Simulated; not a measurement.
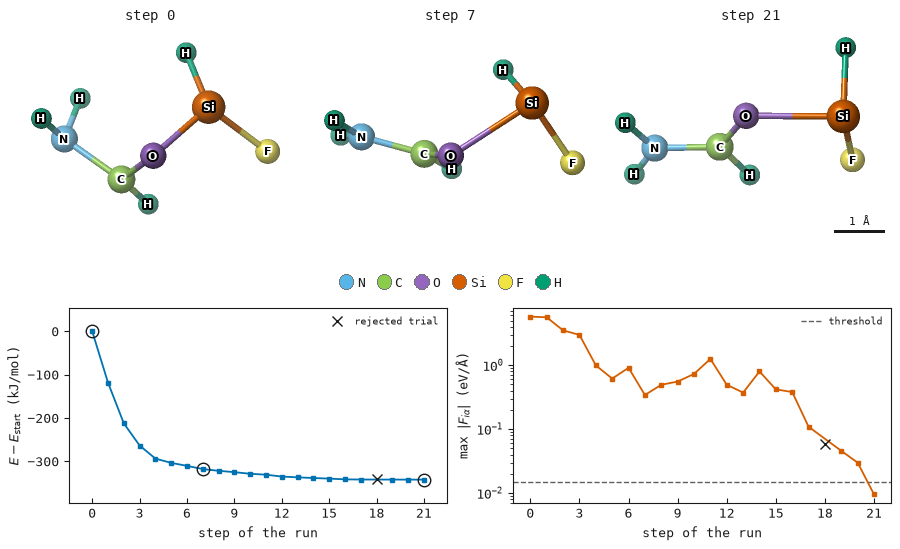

Frames of a relaxation of CH4FNOSi, marked on the history of the run. Style: ball-and-stick. Shown face on.

The run was meant to prepare an end point of a later path (inversion) calculation, from a guessed geometry; whether the relaxed structure still is that end point isn't judged here.

All numbers below come from an electronic-structure code, RKS BHLYP/def2-SVP. Set-up: no spin polarisation; force threshold 0.015 eV/Å; at most 40 steps.

Describe the path.

Answer. The energy falls by 341.8 kJ/mol in 20 accepted moves (21 points after the start). Largest force component: 5.7 eV/Å at the start, 0.0095 eV/Å at the end. The line search rejected the trial step at point 18 of the run, counted from 0. The atom that moves furthest after the best rigid fit is an H atom (1.79 Å). Largest moves by element: H 1.79 Å, O 0.91 Å, Si 0.84 Å, C 0.69 Å, F 0.41 Å, N 0.27 Å. Some distances before and after: C–Si 2.372 → 2.853 Å, O–Si 1.567 → 1.989 Å, C–N 1.466 → 1.322 Å, C–O 1.370 → 1.226 Å. Bond angles that change, for instance: O–Si–H 115.7° → 87.7°, O–Si–F 108.5° → 88.5°, C–O–Si 107.6° → 123.3°. Among other motions, groups turn about O–Si by about 60°. The run took 3.7 min on 1 thread of Intel(R) Xeon(R) Processor @ 2.50GHz (Skylake/Cascade Lake), with other jobs on the host, peak memory 0.2 GiB. From step 0 to 7: an H atom moves most (1.12 Å), energy −317.4 kJ/mol. From step 7 to 21: an H atom moves most (1.25 Å), energy −24.4 kJ/mol.

```json
{"step": "0", "E − E(0), kJ/mol": "0.00", "largest force component, eV/Å": "5.7470", "note": ""}
{"step": "1", "E − E(0), kJ/mol": "-118.27", "largest force component, eV/Å": "5.6114", "note": ""}
{"step": "2", "E − E(0), kJ/mol": "-212.10", "largest force component, eV/Å": "3.5053", "note": ""}
{"step": "3", "E − E(0), kJ/mol": "-263.14", "largest force component, eV/Å": "2.9778", "note": ""}
{"step": "4", "E − E(0), kJ/mol": "-293.33", "largest force component, eV/Å": "0.9947", "note": ""}
{"step": "5", "E − E(0), kJ/mol": "-303.19", "largest force component, eV/Å": "0.6166", "note": ""}
{"step": "6", "E − E(0), kJ/mol": "-310.09", "largest force component, eV/Å": "0.9097", "note": ""}
{"step": "7", "E − E(0), kJ/mol": "-317.45", "largest force component, eV/Å": "0.3414", "note": ""}
{"step": "8", "E − E(0), kJ/mol": "-321.50", "largest force component, eV/Å": "0.4936", "note": ""}
{"step": "9", "E − E(0), kJ/mol": "-324.61", "largest force component, eV/Å": "0.5543", "note": ""}
{"step": "10", "E − E(0), kJ/mol": "-328.35", "largest force component, eV/Å": "0.7293", "note": ""}
{"step": "11", "E − E(0), kJ/mol": "-330.41", "largest force component, eV/Å": "1.2520", "note": ""}
{"step": "12", "E − E(0), kJ/mol": "-334.76", "largest force component, eV/Å": "0.4940", "note": ""}
{"step": "13", "E − E(0), kJ/mol": "-336.54", "largest force component, eV/Å": "0.3727", "note": ""}
{"step": "14", "E − E(0), kJ/mol": "-338.11", "largest force component, eV/Å": "0.7973", "note": ""}
{"step": "15", "E − E(0), kJ/mol": "-339.46", "largest force component, eV/Å": "0.4178", "note": ""}
{"step": "16", "E − E(0), kJ/mol": "-341.24", "largest force component, eV/Å": "0.3802", "note": ""}
{"step": "17", "E − E(0), kJ/mol": "-341.59", "largest force component, eV/Å": "0.1087", "note": ""}
{"step": "18", "E − E(0), kJ/mol": "-341.53", "largest force component, eV/Å": "0.0583", "note": "rejected"}
{"step": "19", "E − E(0), kJ/mol": "-341.75", "largest force component, eV/Å": "0.0456", "note": ""}
{"step": "20", "E − E(0), kJ/mol": "-341.79", "largest force component, eV/Å": "0.0298", "note": ""}
{"step": "21", "E − E(0), kJ/mol": "-341.82", "largest force component, eV/Å": "0.0095", "note": ""}
```
